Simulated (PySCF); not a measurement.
C3H12As3Ga3

```csv
atom,x (Å),y (Å),z (Å)
Ga,-1.4606,-0.6222,0.6494
C,-3.3167,-0.6990,-0.0103
As,0.2698,-1.7718,-0.6139
Ga,1.0756,0.3976,-1.3373
C,0.6163,1.0613,-3.1350
As,2.4130,1.7703,0.1563
Ga,1.3358,0.4667,1.8836
C,2.3360,-1.1099,2.5294
As,-0.9376,0.6012,2.6879
H,-4.0098,-0.1710,0.6595
H,-3.6338,-1.7499,-0.0994
H,-3.3666,-0.2479,-1.0138
H,-0.6253,-1.9750,-1.8346
H,-0.3778,1.5359,-3.0848
H,0.5600,0.2339,-3.8575
H,1.3398,1.8114,-3.4842
H,1.3340,2.8461,0.0226
H,3.1094,-1.4215,1.8124
H,2.8313,-0.8560,3.4815
H,1.6609,-1.9580,2.7184
H,-1.3407,1.8739,1.9402
```

Geometry: PBE0-D3(BJ)/def2-SVP.

All numbers below come from CAM-B3LYP/def2-SVPD, SCF density, gas phase in PySCF 2.14.0.

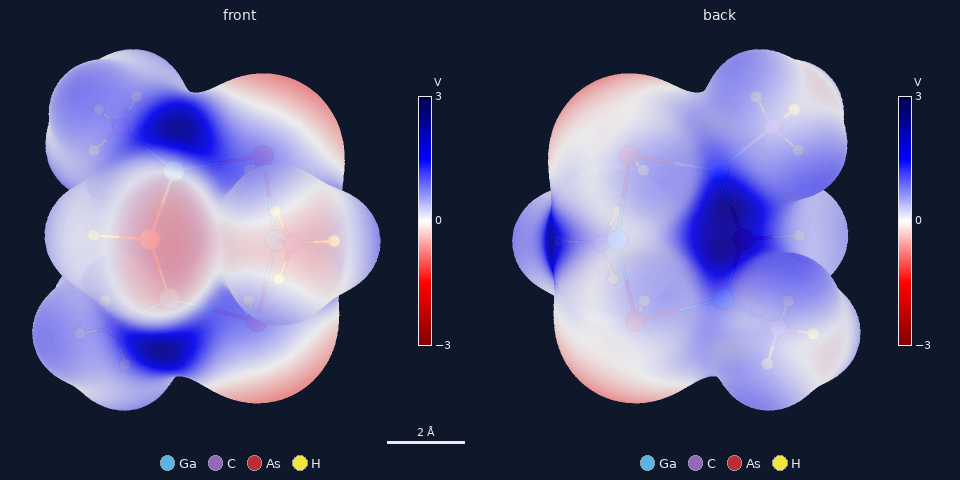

Figure 1. The electrostatic potential painted on the density surface at 0.002 e/bohr³, seen from the front and from behind; the colour scale runs from red (negative) to blue (positive).

Where is the surface potential most negative and most positive?

Answer. The most negative region (about −0.6 V, or −14 kcal/mol for a unit charge) lies over As6 and As9, the most positive (about +2.3 V, or +53 kcal/mol for a unit charge) over Ga1, Ga4 and Ga7.

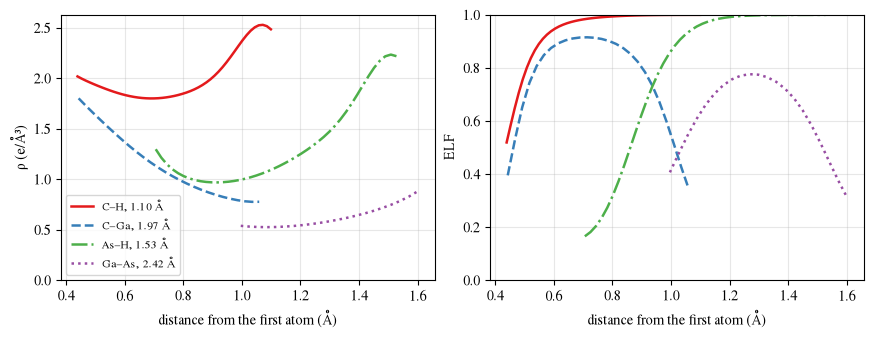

Figure 2. Total electron density and ELF along straight lines between neighbouring atoms. The curves leave out the atomic cores.

Compare the contacts.

Answer. C–H (1.10 Å): ρ is about 1.9 e/Å³ halfway; the ELF climbs to about 1 towards the hydrogen, as it does in any bond to H; an ordinary covalent bond to hydrogen.
C–Ga (1.97 Å): the density is about 0.79 e/Å³ at the midpoint; the ELF peaks at about 0.90 in the valence shell of C, 0.7 Å from its nucleus, and is about 0.60 at the midpoint.
As–H (1.53 Å): ρ at the midpoint is about 1.1 e/Å³; the ELF climbs to about 1 towards the hydrogen.
Ga–As (2.42 Å): ρ is about 0.55 e/Å³ halfway; the ELF peaks at about 0.80 in the valence shell of As, 1.1 Å from its nucleus, and is about 0.75 at the midpoint.

The TDDFT CAM-B3LYP/def2-SVPD run behind this (21 atoms in its input) took 2.5 min on 2 threads of AMD EPYC 9R45, with a peak memory of 4 GiB. The host was shared with other jobs.
